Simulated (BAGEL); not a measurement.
**C3H3NO (SMILES O=C1CC=N1): HF/3-21G (density fitting with qzvpp-jkfit)**

Aim: the energy change on altering one bond length of C3H3NO at HF/3-21G (density fitting with qzvpp-jkfit), from 2 runs. 

The results are computed with BAGEL 1.2.2.

2 further runs of the same task are left out: 1 that didn't finish, 1 set aside as unsound or not needed.

### 1 Starting point

C3H3NO: 8 atoms, total charge 0, spin state singlet. As SMILES, `O=C1CC=N1`. Geometry: relaxed at GFN2-xTB.

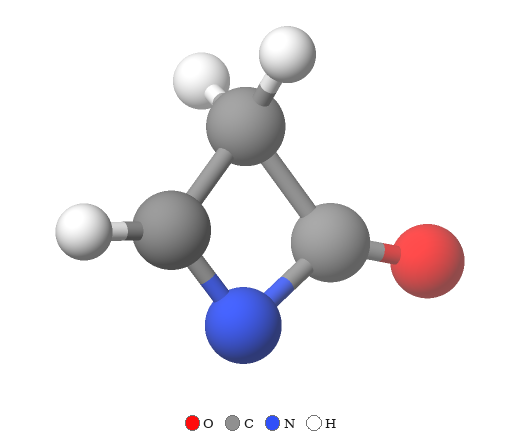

The structure, seen from a chosen angle (oxygen red, carbon grey, nitrogen blue, hydrogen white).

### 2 A single-point energy at HF/3-21G (density fitting with qzvpp-jkfit)

input.json

```json
{ "bagel": [

{
  "title": "molecule",
  "basis": "3-21g",
  "df_basis": "qzvpp-jkfit",
  "angstrom": true,
  "geometry": [
    { "atom": "O", "xyz": [   -1.310690,    1.755900,   -0.452100 ] },
    { "atom": "C", "xyz": [   -0.749400,    0.726560,   -0.295620 ] },
    { "atom": "C", "xyz": [    0.574920,    0.258930,    0.350810 ] },
    { "atom": "C", "xyz": [    0.031030,   -1.048240,   -0.142430 ] },
    { "atom": "N", "xyz": [   -1.068160,   -0.633920,   -0.668540 ] },
    { "atom": "H", "xyz": [    1.489090,    0.620860,   -0.117300 ] },
    { "atom": "H", "xyz": [    0.642230,    0.382030,    1.430850 ] },
    { "atom": "H", "xyz": [    0.390980,   -2.062120,   -0.105670 ] }
  ]
},
{
  "title": "hf"
},
{
  "title": "print",
  "file": "orbitals.molden",
  "orbitals": true
}

]}
```

Run with:

```sh
BAGEL_NUM_THREADS=1 BAGEL input.json > input.out
```

Standard output:

```text
* using 1 threads per process

  ===============================================================
  ===============================================================

  *** Geometry ***

  { "atom" : "O", "xyz" : [     -2.476845,      3.318170,     -0.854345 ] },
  { "atom" : "C", "xyz" : [     -1.416161,      1.372999,     -0.558641 ] },
  { "atom" : "C", "xyz" : [      1.086441,      0.489307,      0.662935 ] },
  { "atom" : "C", "xyz" : [      0.058638,     -1.980887,     -0.269154 ] },
  { "atom" : "N", "xyz" : [     -2.018530,     -1.197935,     -1.263358 ] },
  { "atom" : "H", "xyz" : [      2.813972,      1.173255,     -0.221665 ] },
  { "atom" : "H", "xyz" : [      1.213639,      0.721932,      2.703915 ] },
  { "atom" : "H", "xyz" : [      0.738845,     -3.896842,     -0.199687 ] },

  Number of auxiliary basis functions:      433

  Since a DF basis is specified, we compute 2- and 3-index integrals:
    o Being stored without compression. Storage requirement is 0.009 GB

  Number of basis functions:       51
  Number of electrons      :       36

    * METHOD: MOLECULE                             0.15

  *** RHF ***

  === Nuclear Repulsion ===
   155.4231839265

      * DIIS with orbital gradients will be used.

  === RHF iteration (3-21g) ===
      0       -243.00798828          0.02916220           0.03
      1       -243.11137001          0.02329305           0.03
      2       -243.20190232          0.00253727           0.03
      3       -243.20451678          0.00122192           0.03
      4       -243.20506513          0.00051210           0.03
      5       -243.20522583          0.00023459           0.03
      6       -243.20526012          0.00010137           0.03
      7       -243.20526705          0.00001883           0.03
      8       -243.20526715          0.00001082           0.03
      9       -243.20526718          0.00000358           0.03
     10       -243.20526718          0.00000135           0.03
     11       -243.20526718          0.00000059           0.03
     12       -243.20526718          0.00000026           0.03
     13       -243.20526718          0.00000009           0.03
     14       -243.20526718          0.00000003           0.03
     15       -243.20526718          0.00000002           0.03
     16       -243.20526718          0.00000001           0.03
    * SCF iteration converged.

    * Permanent dipole moment:
           (   -1.548318,     0.754688,    -0.725937) a.u.

    * METHOD: HF                                   0.66

    * METHOD: PRINT                                0.01

  ===============================================================
```

Wall time 0.95 s (1 thread of Arm Neoverse V1, shared host).

### 3 The distorted shape, same level

input.json

```json
{ "bagel": [

{
  "title": "molecule",
  "basis": "3-21g",
  "df_basis": "qzvpp-jkfit",
  "angstrom": true,
  "geometry": [
    { "atom": "O", "xyz": [   -1.391465,    1.608175,   -1.748195 ] },
    { "atom": "C", "xyz": [   -0.830175,    0.578835,   -1.591715 ] },
    { "atom": "C", "xyz": [    0.494145,    0.111205,   -0.945285 ] },
    { "atom": "C", "xyz": [   -0.049745,   -1.195965,   -1.438525 ] },
    { "atom": "N", "xyz": [   -1.148935,   -0.781645,   -1.964635 ] },
    { "atom": "H", "xyz": [    1.408315,    0.473135,   -1.413395 ] },
    { "atom": "H", "xyz": [    0.642230,    0.382030,    1.430850 ] },
    { "atom": "H", "xyz": [    0.310205,   -2.209845,   -1.401765 ] }
  ]
},
{ "title": "hf" },
{ "title": "print", "file": "orbitals.molden", "orbitals": true }

]}
```

Run with:

```sh
BAGEL_NUM_THREADS=1 BAGEL input.json > input.out
```

Standard output:

```text
* using 1 threads per process

  ===============================================================
  ===============================================================

  *** Geometry ***

  { "atom" : "O", "xyz" : [     -2.629488,      3.039010,     -3.303610 ] },
  { "atom" : "C", "xyz" : [     -1.568803,      1.093840,     -3.007905 ] },
  { "atom" : "C", "xyz" : [      0.933799,      0.210147,     -1.786330 ] },
  { "atom" : "C", "xyz" : [     -0.094004,     -2.260046,     -2.718418 ] },
  { "atom" : "N", "xyz" : [     -2.171172,     -1.477095,     -3.712622 ] },
  { "atom" : "H", "xyz" : [      2.661330,      0.894096,     -2.670929 ] },
  { "atom" : "H", "xyz" : [      1.213639,      0.721932,      2.703915 ] },
  { "atom" : "H", "xyz" : [      0.586202,     -4.176002,     -2.648952 ] },

  Number of auxiliary basis functions:      433

  Since a DF basis is specified, we compute 2- and 3-index integrals:
    o Being stored without compression. Storage requirement is 0.009 GB

  Number of basis functions:       51
  Number of electrons      :       36

    * METHOD: MOLECULE                             0.15

  *** RHF ***

  === Nuclear Repulsion ===
   152.0288544294

      * DIIS with orbital gradients will be used.

  === RHF iteration (3-21g) ===
      0       -242.77705011          0.02898384           0.03
      1       -242.89160852          0.02330251           0.03
      2       -242.98366674          0.00301088           0.03
      3       -242.98749658          0.00176574           0.03
      4       -242.98868179          0.00057483           0.03
      5       -242.98897705          0.00025407           0.03
      6       -242.98901197          0.00015191           0.03
      7       -242.98902463          0.00003498           0.03
      8       -242.98902534          0.00001708           0.03
      9       -242.98902551          0.00000764           0.03
     10       -242.98902555          0.00000480           0.03
     11       -242.98902556          0.00000211           0.03
     12       -242.98902556          0.00000098           0.03
     13       -242.98902556          0.00000052           0.03
     14       -242.98902557          0.00000020           0.03
     15       -242.98902557          0.00000011           0.03
     16       -242.98902557          0.00000005           0.03
     17       -242.98902557          0.00000004           0.03
     18       -242.98902557          0.00000002           0.03
     19       -242.98902557          0.00000001           0.03
     20       -242.98902557          0.00000001           0.03
    * SCF iteration converged.

    * Permanent dipole moment:
           (   -1.387821,     0.859458,    -0.268060) a.u.

    * METHOD: HF                                   0.68

    * METHOD: PRINT                                0.01

  ===============================================================
```

It took 0.97 s on 1 thread of Arm Neoverse V1, shared host.

### 4 Results

Level: HF/3-21G (density fitting with qzvpp-jkfit).

| quantity | value |
| --- | --- |
| first shape: total energy | -243.20527 Eh |
| first shape: dipole moment | 4.75 D |
| first shape: HOMO energy | -11.14 eV |
| first shape: LUMO energy | 2.59 eV |
| first shape: HOMO–LUMO gap | 13.74 eV |
| distorted shape: total energy | -242.98903 Eh |
| distorted shape: dipole moment | 4.20 D |
| distorted shape: HOMO energy | -9.51 eV |
| distorted shape: LUMO energy | -0.54 eV |
| distorted shape: HOMO–LUMO gap | 8.97 eV |
| energy change with the C3–H7 bond stretched from 1.089 to 2.396 Å | 5.884 eV |

One bond (distorted shape) is far stretched, which a spin-restricted single reference describes badly; a broken-symmetry solution may lie lower. With the C3–H7 bond stretched from 1.089 to 2.396 Å the energy rises by 5.88 eV (568 kJ/mol). The first shape isn't relaxed at this level, so the change isn't measured from a minimum. A restricted reference can't describe the breaking bond well at this length.
